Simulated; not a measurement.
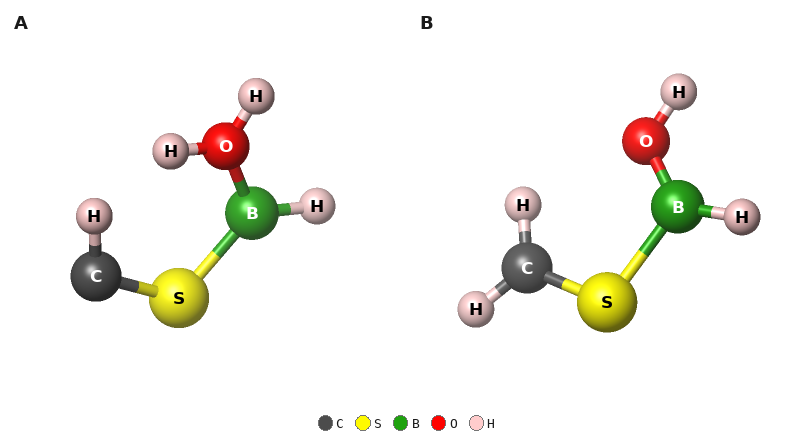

2 stationary structures of one formula. State: charge +1, singlet. Geometries: PBE0-D4/def2-TZVP. Electronic energies: RHF-CCSD(T) (frozen core)/def2-TZVPP, without zero-point energy. No frequency run is at hand to confirm each as a minimum. Each is one conformer, not always the lowest.

> Which structure is the most stable?

B is lowest (Cs); A lies 363.0 kJ/mol above it (Cs).

Give E(B) − E(A) in kJ/mol at these levels too: B3LYP-D4/def2-TZVPP; PBE0-D4/def2-TZVPP; PBE0-D4/def2-TZVP; ωB97M-V/def2-TZVPP; RHF-CCSD(T) (frozen core)/def2-TZVPP; r2SCAN-D4/def2-TZVPP; PBE-D4/def2-TZVPP.

| level | E(B) − E(A) (kJ/mol) |
| --- | --- |
| B3LYP-D4/def2-TZVPP | −361.8 |
| PBE0-D4/def2-TZVPP | −359.4 |
| PBE0-D4/def2-TZVP | −362.9 |
| ωB97M-V/def2-TZVPP | −361.1 |
| RHF-CCSD(T) (frozen core)/def2-TZVPP | −363.0 |
| r2SCAN-D4/def2-TZVPP | −358.9 |
| PBE-D4/def2-TZVPP | −352.3 |

Run times: 14 timed runs behind this (inputs of 8 atoms) needed 1.6 to 41 s of wall time each (median 3.5 s), on 2 threads of Arm Neoverse V2. The hosts were shared with other jobs. The program was a development build.
